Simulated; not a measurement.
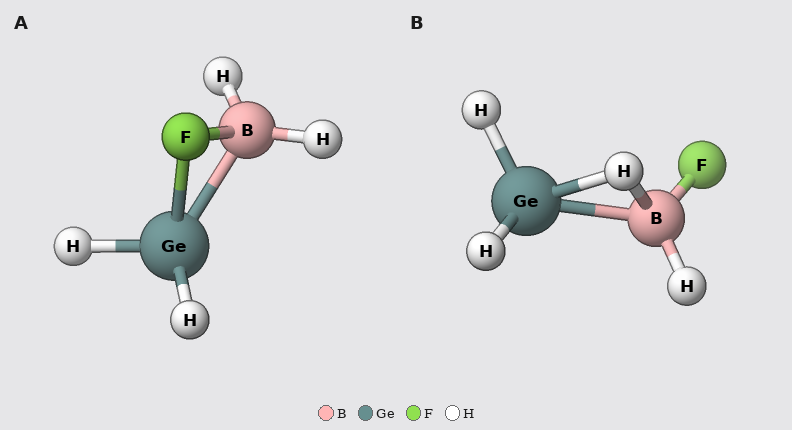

2 stationary structures of one formula. Geometries: PBE0-D4/def2-TZVP. Electronic energies: RHF-CCSD(T) (frozen core)/def2-TZVPP, without zero-point energy. No frequency run is at hand to confirm each as a minimum. Each is one conformer, not always the lowest.

**Which structure is the most stable?**

B is lowest (C1); A lies 46.7 kJ/mol above it (Cs).

Timing: of two timed runs behind this (CCSD(T)/def2-TZVPP; inputs of 7 atoms), the shorter needed 34 s of wall time and the longer 35 s, on 2 threads of Arm Neoverse V2. The hosts were shared with other jobs. The program was a development build.
